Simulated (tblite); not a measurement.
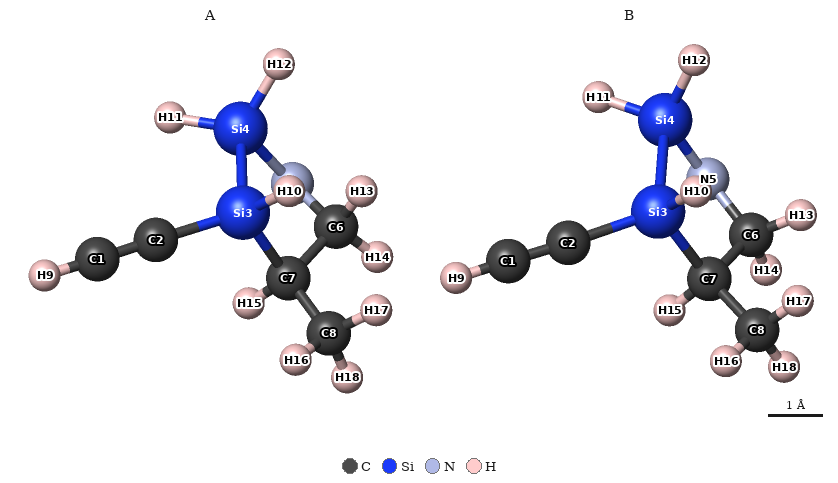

Two geometries of C$_{5}$H$_{10}$NSi$_{2}$ (multiplicity 2), drawn at one scale. One is the start of a relaxation, the other its converged end. Style: ball-and-stick. Shown at a tilt.

Computed with tblite 0.8.0, GFN2-xTB geometry optimisation, gas phase. 

Q: Which one is relaxed?

A: Structure B is the relaxed one. The largest move after the best rigid fit is that of H14, 0.79 Å. Largest moves by element: H 0.79 Å, C 0.24 Å, N 0.20 Å, Si 0.20 Å. Among the contacts that change: Si3–Si4 2.263 → 2.440 Å, Si4–N5 1.820 → 1.645 Å, C2–Si3 1.782 → 1.840 Å, Si3–C7 1.873 → 1.920 Å. Among the angles between lasting bonds that change: Si4–N5–C6 103.9° → 124.5°, N5–Si4–H12 111.8° → 129.4°, Si3–Si4–H12 112.4° → 99.9°. Over 108 geometry steps the energy falls by 1.038 eV. The run took 0.69 s on 1 thread of AMD EPYC 9B45, on a shared host.
